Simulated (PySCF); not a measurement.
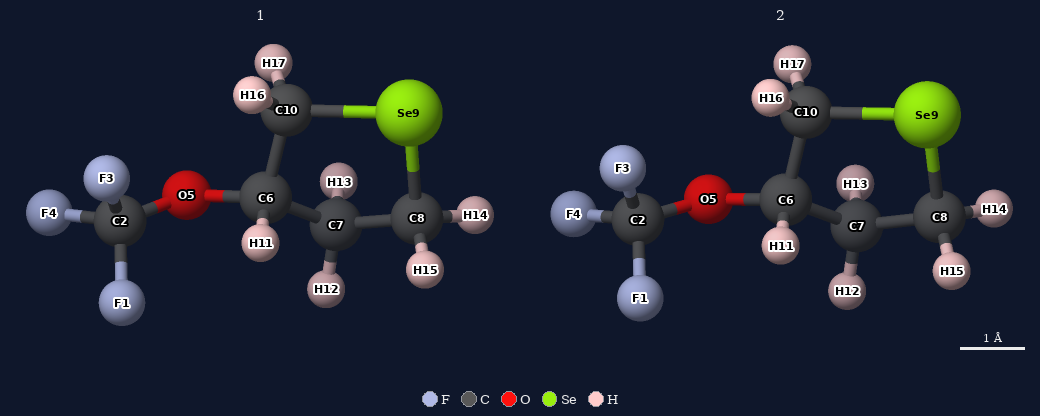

Two geometries of C5H7F3OSe, drawn at one scale. One is the start of a relaxation, the other its converged end. The picture is a ball-and-stick view, seen at a tilt.

Theory: PySCF, PBE0-D3(BJ)/def2-SVP geometry optimisation, gas phase. 

**Which geometry has the lower energy?**

Structure 2 is the relaxed one. The start comes from GFN2-xTB. Its atoms were then displaced at random by about 0.01 Å. After 9 geometry steps the energy has fallen by 10.2 kJ/mol. The largest move after the best rigid fit is that of F3, 0.20 Å. Largest moves by element: F 0.20 Å, H 0.13 Å, O 0.07 Å, Se 0.06 Å, C 0.05 Å. Among the contacts that change: C2–F4 1.354 → 1.319 Å, C2–O5 1.313 → 1.334 Å, O5–C6 1.449 → 1.430 Å, C10–H16 1.077 → 1.097 Å. Among the angles between lasting bonds that change: F1–C2–O5 115.3° → 112.4°, F1–C2–F4 105.8° → 108.4°, F1–C2–F3 103.9° → 106.5°. The run took 3.7 min on 1 thread of AMD EPYC 7R43 64-Core Processor, on a shared host.
